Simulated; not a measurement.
# CH3FGeS2: energies of removing a hydrogen

Aim: energies of removing a hydrogen, for CH3FGeS2, run from a script. SMILES: F[C]1(S)[S][GeH2]1.

All numbers are computed with an electronic-structure code through its Python package. Level of theory: r2SCAN0/def2-SVP.

## Step 1: The system

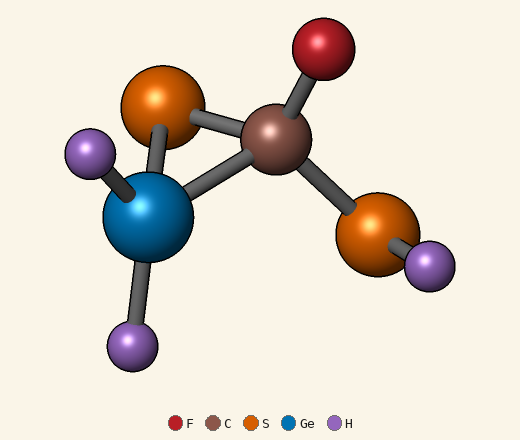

The structure that the script starts from, seen from a chosen angle (fluorine red, carbon brown, sulfur orange, germanium blue, hydrogen purple).

No structure file is read: the coordinates are typed or built in the script.

## Step 2: The script

Contents of run_bde.py:

```python
"""Cost of removing each kind of hydrogen from CH3FGeS2, fragments frozen."""

import dft as az

BASIS_SET = "def2-SVP"
XC = "R2SCAN0"


def single_point(molecule, charge=0, unpaired=0):
    calc = (
        molecule.calculation()
        .basis(gaussian=BASIS_SET)
        .functional(XC)
    )
    if charge:
        calc = calc.charge(charge)
    if unpaired:
        calc = calc.spin("collinear", total=unpaired)
    return calc.run().report["free_energy_ev"]

GEOMETRY = """
F    -0.51110   -0.89110    1.62150
C    -0.30380    0.13880    0.67830
S     0.93890    1.36080    1.10360
S    -1.67950    0.87010   -0.04100
Ge   -0.21390   -0.46800   -1.14020
H     1.96650    0.38530    1.22400
H     0.66700    0.39370   -2.08990
H    -0.77190   -1.84680   -1.41210
"""

def without(molecule, index):
    rest = az.Crystal.molecule()
    for i, site in enumerate(molecule.cartesian_sites):
        if i != index:
            rest = rest.atom(site.symbol, site.position_ang)
    return rest


def main() -> None:
    system = az.Crystal.molecule()
    for line in GEOMETRY.strip().splitlines():
        symbol, *xyz = line.split()
        system = system.atom(symbol, [float(v) for v in xyz])

    whole = single_point(system, 0)
    hydrogen = single_point(az.Crystal.molecule().atom("H", (0, 0, 0)), 0, 1)
    print(f"E(molecule) = {whole:.5f} eV, E(H) = {hydrogen:.5f} eV")
    for index in [5, 7]:
        radical = single_point(without(system, index), 0, 1)
        print(f"H{index}: homolysis {96.485332 * (radical + hydrogen - whole):.1f} kJ/mol")


if __name__ == "__main__":
    main()
```

## Step 3: The input behind the calls

The engine receives this input (first run):

```yaml
crystal:
  periodic: [false, false, false]
  atoms:
    - { symbol: F, position_ang: [-0.5111, -0.8911, 1.6215] }
    - { symbol: C, position_ang: [-0.3038, 0.1388, 0.6783] }
    - { symbol: S, position_ang: [0.9389, 1.3608, 1.1036] }
    - { symbol: S, position_ang: [-1.6795, 0.8701, -0.041] }
    - { symbol: Ge, position_ang: [-0.2139, -0.468, -1.1402] }
    - { symbol: H, position_ang: [1.9665, 0.3853, 1.224] }
    - { symbol: H, position_ang: [0.667, 0.3937, -2.0899] }
    - { symbol: H, position_ang: [-0.7719, -1.8468, -1.4121] }
basis:
  gaussian:
    orbitals: def2-SVP
hamiltonian:
  xc: r2scan0
```

## Step 4: The run

Started as:

```
$ python run_bde.py
```

Output:

```text
E(molecule) = -81969.00298 eV, E(H) = -13.58464 eV
H5: homolysis 343.2 kJ/mol
H7: homolysis 333.9 kJ/mol
```

Wall time 2 min (1 thread of Arm Neoverse N1, shared host); peak memory 0.5 GiB.

## Step 5: What changed from run to run

The engine's inputs for the other runs:

Run 2, against run 1:

```diff
@@ -4,8 +4 @@
-    - { symbol: F, position_ang: [-0.5111, -0.8911, 1.6215] }
-    - { symbol: C, position_ang: [-0.3038, 0.1388, 0.6783] }
-    - { symbol: S, position_ang: [0.9389, 1.3608, 1.1036] }
-    - { symbol: S, position_ang: [-1.6795, 0.8701, -0.041] }
-    - { symbol: Ge, position_ang: [-0.2139, -0.468, -1.1402] }
-    - { symbol: H, position_ang: [1.9665, 0.3853, 1.224] }
-    - { symbol: H, position_ang: [0.667, 0.3937, -2.0899] }
-    - { symbol: H, position_ang: [-0.7719, -1.8468, -1.4121] }
+    - { symbol: H, position_ang: [0.0, 0.0, 0.0] }
@@ -16,0 +10,3 @@
+magnetization:
+  spin_polarized: true
+  initial_magnetization: 1.0
```

Run 3, against run 1:

```diff
@@ -9 +8,0 @@
-    - { symbol: H, position_ang: [1.9665, 0.3853, 1.224] }
@@ -16,0 +16,3 @@
+magnetization:
+  spin_polarized: true
+  initial_magnetization: 1.0
```

Run 4, against run 1:

```diff
@@ -11 +10,0 @@
-    - { symbol: H, position_ang: [-0.7719, -1.8468, -1.4121] }
@@ -16,0 +16,3 @@
+magnetization:
+  spin_polarized: true
+  initial_magnetization: 1.0
```

## Step 6: What the script built

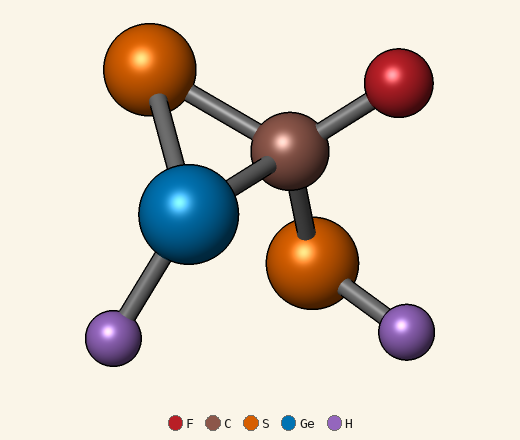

The system of run 4 as the script built it (7 atoms; fluorine red, carbon brown, sulfur orange, germanium blue, hydrogen purple).

## Step 7: Run by run

One row for each of the 4 runs:

| run | system | unpaired or total moment | energy (eV) | <S²> | SCF cycles | CPU time (s) |
| --- | --- | --- | --- | --- | --- | --- |
| 1 | CH3FGeS2 | not set | -81969.0030 | 0.00 | 16 | 15 |
| 2 | H | 1 | -13.5846 | 0.75 | 6 | 0.46 |
| 3 | CH2FGeS2 | 1 | -81951.8613 | 0.76 | 47 | 61 |
| 4 | CH2FGeS2 | 1 | -81951.9573 | 0.76 | 30 | 41 |

Totals carry meaning only in balanced differences at one level of theory.

## Step 8: Summary of results

| quantity | value |
| --- | --- |
| weakest bond to hydrogen among those tried (homolysis) | H7 (counted from 0), 333.9 kJ/mol |
| runs compared | 4 |

In words: Atoms are numbered as in the script, from 0. The fragments aren't relaxed and zero-point energy is left out, so these aren't bond dissociation enthalpies. In CPU time, run 3 cost about 100 times as much as run 2. The geometry is a force-field or estimated start, not a minimum of this method, and the basis set is short of its limit. All parts are taken at fixed geometry, without zero-point energy.
